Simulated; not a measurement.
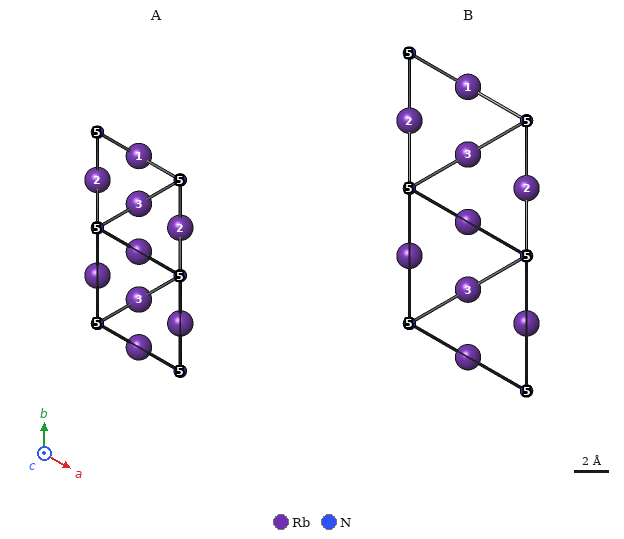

Two geometries of a crystal of Rb3N2 (a generated structure, set up in P6/mmm) (coarse preliminary run), drawn at one scale. One is the start of a relaxation, the other its converged end. A ball-and-stick model of the cell of the calculation, repeated 1 × 2 × 1 with one cell outlined, seen along the c axis.

Method: DFT PBE, scalar-relativistic, plane waves, PAW. Settings: plane-wave cutoff 420 eV; k-point mesh 6 × 6 × 4; occupations gaussian; smearing width 0.1 eV; collinear spin; cell and atoms relaxed; force threshold 0.04 eV/Å; at most 70 steps.

Q: Which geometry has the lower energy?

A: Structure B is the relaxed one. After 14 accepted moves (18 points after the start) the energy has fallen by 616 meV per atom. All forces vanish by symmetry, so only the cell relaxes. The pressure goes from 4.15 to 0.14 GPa. The line search rejected the trial step at point 12 of the run. At 3 points the geometry stayed and the basis and grid were re-selected for the new cell (energy shift of 31.6 meV per atom at most each time). The atoms keep their places relative to the cell (all moves are under 0.005 Å). The volume changes by +39.4 %, with a = b 5.735 → 8.105 Å (+41.3 %), c 4.758 → 3.321 Å (−30.2 %). Some distances before and after: Rb–Rb 4.758 → 3.321 Å, Rb–Rb 2.868 → 4.052 Å, N–Rb 2.868 → 4.052 Å, N–N 2.379 → 1.661 Å. The space group stays P6/mmm (No. 191). The run may lie on a higher electronic state than the lowest, so the end point isn't shown to be the ground-state structure. The run took 4.5 min on 1 thread of Arm Neoverse V2 (shared host), peak memory 0.51 GiB.
